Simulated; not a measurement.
# Work function of Li/Pd(111)

A slab of Li/Pd(111) between vacuum on both sides (PBE, 6 × 6 k-points in the plane). The curve is the electrostatic potential energy of an electron, averaged over planes parallel to the surface; zero is the Fermi level.

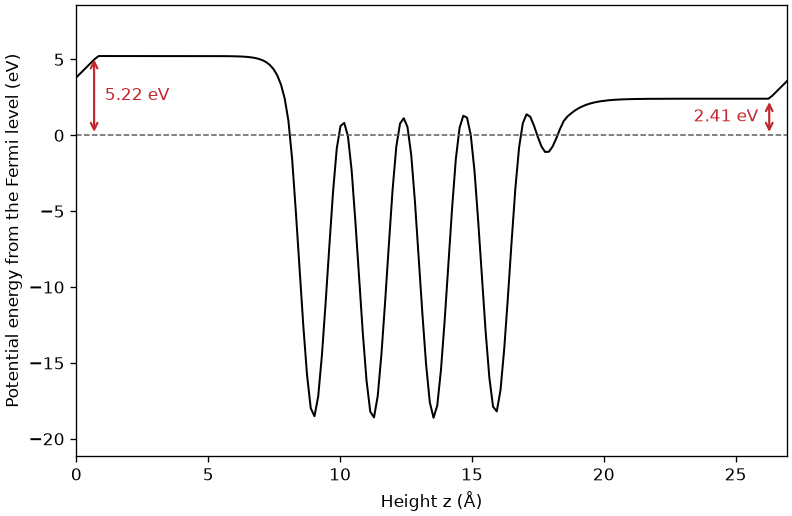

Away from the slab the potential is flat, and its height above the Fermi level is the work function: 2.41 eV on the upper face and 5.22 eV on the lower one. The difference of 2.81 eV is the step that the slab's dipole makes between its two sides. The kink at the cell's edge is the counter-step of the dipole correction. There is one Li atom to 13.1 Å² of surface. Li sits on the upper face alone, in fcc hollows; whether it would rather sit elsewhere isn't told here. The lower face is bare. Near the atoms the curve depends on how their cores are smoothed; only its flat parts count here. With so few layers the work function can still change by about a tenth of an eV as the slab grows.

Unless a measurement is named, the values are calculated.

Run time: 6.5 min on 4 threads of Arm Neoverse V1, shared host (relaxation of atoms and DOS, PBE, LiPd8, 18 atoms, k-mesh 6×6×1, cutoff 420 eV).
